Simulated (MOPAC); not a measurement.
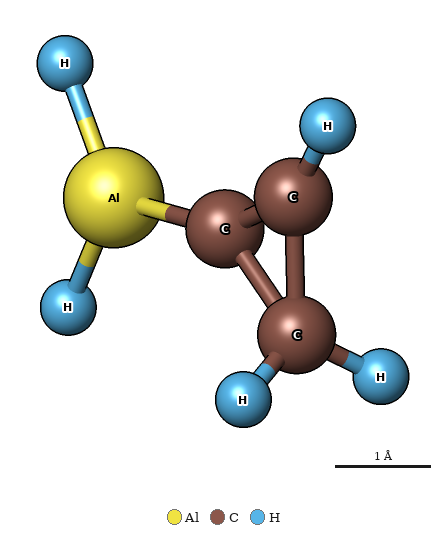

Fig. 1: The structure as given in the input (ball-and-stick view, seen at a tilt). Sticks mark near contacts. Bond lengths as drawn: Al–C 1.95 Å, Al–H 1.55 Å, C–C 1.32 to 1.55 Å and C–H 1.06 to 1.08 Å.

## Run report: C3H5Al, optimise calculation

The run: optimise calculation of C3H5Al, SMILES [AlH2][C]1=CC1. Method and program: PM6-D3H4, closed shell, dispersion D3H4, COSMO solvent hexane (MOPAC 23.2.5).

The geometry comes from this level: GFN2-xTB.

Input (job.mop)
```
PM6-D3H4 ITRY=76 SHIFT=1 GNORM=1 EPS=1.88 CYCLES=30 AM1 AUX(PRECISION=9) THREADS=1
C3H5Al

Al    -0.722480 +1     1.675780 +1    -0.651550 +1
C      0.188790 +1     0.046300 +1    -0.083370 +1
C      1.208210 +1    -0.784240 +1     0.019340 +1
C     -0.009180 +1    -1.286710 +1     0.685940 +1
H     -0.019240 +1     2.786810 +1    -1.470970 +1
H     -2.211150 +1     1.935000 +1    -0.305290 +1
H      2.224440 +1    -1.020020 +1    -0.189290 +1
H     -0.075750 +1    -1.269370 +1     1.767830 +1
H     -0.583650 +1    -2.083560 +1     0.227350 +1
```

Hardware: 1 thread of Arm Neoverse V1, 24 GiB of memory available, shared host.

Run as:
```bash
mopac job.mop
```

The program's output
```
MOPAC v23.2.5
AM1 CALCULATION RESULTS

 *  AM1        - The AM1 Hamiltonian to be used
 *  PM6-D3H4   - CORRECT DISPERSION AND HYDROGEN BOND TERMS USING THE D3H4 METHOD
 *  EPS=1.88   - USE COSMO IMPLICIT SOLVATION MODEL
 *  THREADS=1  - MULTI-THREADING NOT USED
 *  CYCLES=    - DO A MAXIMUM OF 30 STEPS
 *  GNORM      - EXIT WHEN GRADIENT NORM DROPS BELOW 1.000
 *  SHIFT      - A DAMPING FACTOR OF    1.00 DEFINED
 *  ITRY=      - DO A MAXIMUM OF    76 ITERATIONS FOR SCF
 *  AUX        - OUTPUT AUXILIARY INFORMATION

           ONLY ONE OF MNDO, MNDOD, AM1, PM3, RM1, PM6, PM7, PM8, AND INDO ALLOWED

          IMPOSSIBLE OPTION REQUESTED
 *
 *  Errors detected in keywords.  Job stopped here to avoid wasting time.
 *

 *                                                                            *
 *     Error and normal termination messages reported in this calculation     *
 *                                                                            *
 * IMPOSSIBLE OPTION REQUESTED                                                *
 * JOB ENDED NORMALLY                                                         *
 *                                                                            *

 TOTAL JOB TIME:             0.00 SECONDS

 == MOPAC DONE ==
```

What the run reported

```tsv
quantity	value
outcome	refused by the program
```

Some settings of this run were drawn to be unusual or wrong. The program refused the input: “IMPOSSIBLE OPTION REQUESTED”
